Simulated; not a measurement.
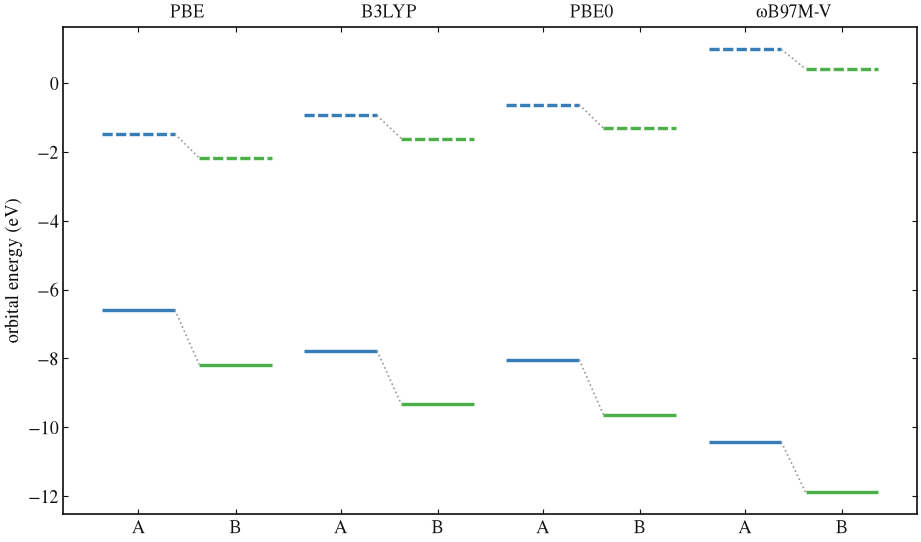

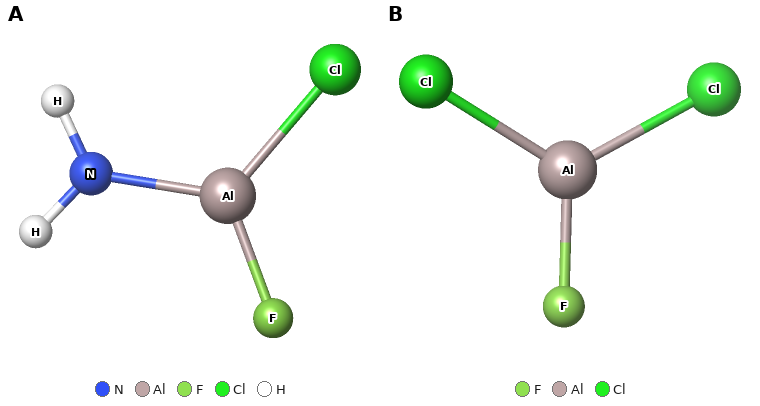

One change: A, AlNH₂ClF (SMILES [NH2][Al]([F])[Cl]), becomes B, AlCl₂F (SMILES [F][Al]([Cl])[Cl]). NH₂ on Al is replaced by Cl. HOMO (solid) and LUMO (dashed) computed in def2-TZVPP at PBE0-D4/def2-TZVP geometries, both minima by their frequencies, gas phase. Empty levels above zero depend strongly on the basis.

Q: What does the change do to HOMO and LUMO?

A: PBE: the HOMO falls by 1.59 eV, the LUMO falls by 0.70 eV, and the separation goes from 5.11 to 6.00 eV. B3LYP: the HOMO falls by 1.55 eV, the LUMO falls by 0.67 eV, and the separation goes from 6.84 to 7.71 eV. PBE0: the HOMO falls by 1.60 eV, the LUMO falls by 0.69 eV, and the separation goes from 7.41 to 8.32 eV. ωB97M-V: the HOMO falls by 1.46 eV, the LUMO falls by 0.57 eV, and the separation goes from 11.41 to 12.30 eV.

Q: Do the functionals agree on the effect?

A: They agree on the direction for both levels; the HOMO shift lies between −1.60 and −1.46 eV and the LUMO shift between −0.70 and −0.57 eV, while the separations themselves differ by up to 6.3 eV between functionals.
